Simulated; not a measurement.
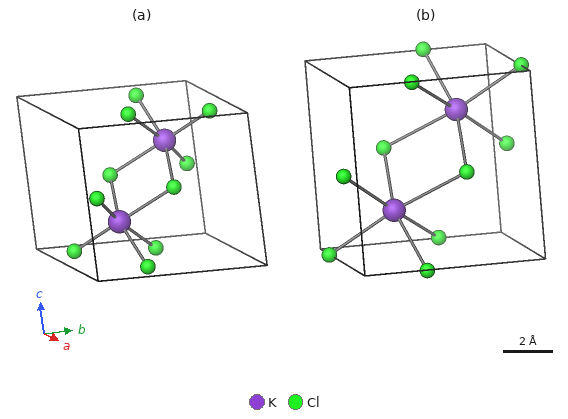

The structure of a crystal of KCl4 (a generated structure, set up in P2/c) before (left) and after (right) a relaxation, at one scale.

A ball-and-stick model of the cell of the calculation, seen slightly off an axis.

The start is a swapped structure.

The calculation used DFT, PAW plane waves, PBEsol. Settings: plane-wave cutoff 420 eV; k-point mesh 4 × 3 × 4; occupations fermi dirac; smearing width 0.1 eV; no spin polarisation; cell and atoms relaxed; force threshold 0.03 eV/Å; at most 60 steps.

Describe what moved and what it gained.

Answer. The largest moves relative to the cell, 1.24 Å, are those of Cl atoms. By element the largest moves are Cl 1.24 Å, K 0.25 Å. The drawn cell changes as follows: a 6.539 → 4.709 Å (−28.0 %), b 7.624 → 8.149 Å (+6.9 %), c 6.408 → 7.846 Å (+22.5 %), β 109.1° → 104.0°; the volume changes by −3.2 %. Near-neighbour distances that change, for instance: Cl–Cl 4.040 → 2.358 Å, Cl–K 4.804 → 3.137 Å, Cl–Cl 3.924 → 2.327 Å, Cl–Cl 3.751 → 2.375 Å. New near contacts form: Cl–Cl (3.75 → 2.37 Å), Cl–Cl (4.04 → 2.36 Å), Cl–K (4.57 → 3.50 Å), Cl–K (4.80 → 3.14 Å). Bond angles that change, for instance: Cl–K–Cl 100.2° → 74.5°, Cl–K–Cl 93.4° → 109.4°, Cl–K–Cl 89.3° → 103.3°. The space group stays P2/c (No. 13). The energy falls by 11.216 eV per cell of the calculation in 25 accepted moves (30 points after the start). Largest force component: 2.2 eV/Å at the start, 0.0028 eV/Å at the end. Pressure: 6.80 GPa at the start and 0.00 GPa at the end. The line search rejected the trial steps at points 14, 18, 26 of the run, counted from 0. At 2 points the geometry stayed and the basis and grid were re-selected for the new cell (energy shift of 26.8 meV per cell of the calculation at most each time).

The run behind this (10 atoms in its input) took 7.5 min (wall time) on 2 threads of Arm Neoverse V1. Launch command: `dft run input.yaml --threads 2 --pin off --max-ram 3584MiB --backend cpu --events-out ev --progress --plain --runs-dir out`. The host was shared, so the time is rough. The program was a development build.
